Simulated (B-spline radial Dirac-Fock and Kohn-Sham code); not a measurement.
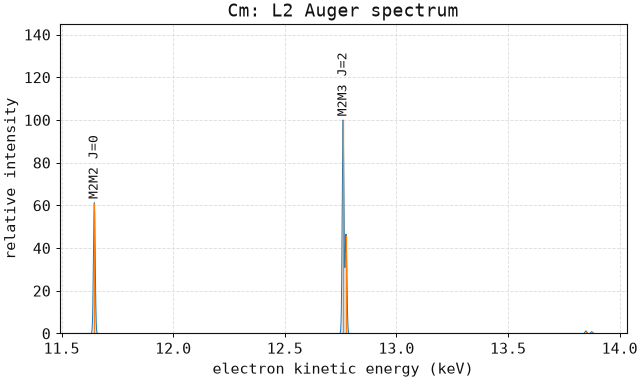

The Auger multiplet of an L2 hole with both final holes in M23, lines labelled by the leading pair of holes and J, broadened by 9.0 eV full width. Kinetic energies count from the vacuum level; very weak lines are left out. Lines are named by their largest jj component, which in light atoms can differ from the customary names. System: atomic Cm, configuration [Rn] 5f8 7s2, which is not the ground configuration. Method: Dirac–Fock ΔSCF energies in intermediate coupling of the two holes, Coulomb rates, valence shells as spectators (computed with a radial B-spline solver).

Which line is strongest?

L2-M2M3 J=2 at 12.76 keV, 48 % of the multiplet.

How wide is the L2 level from this decay?

0.508 eV from this multiplet.
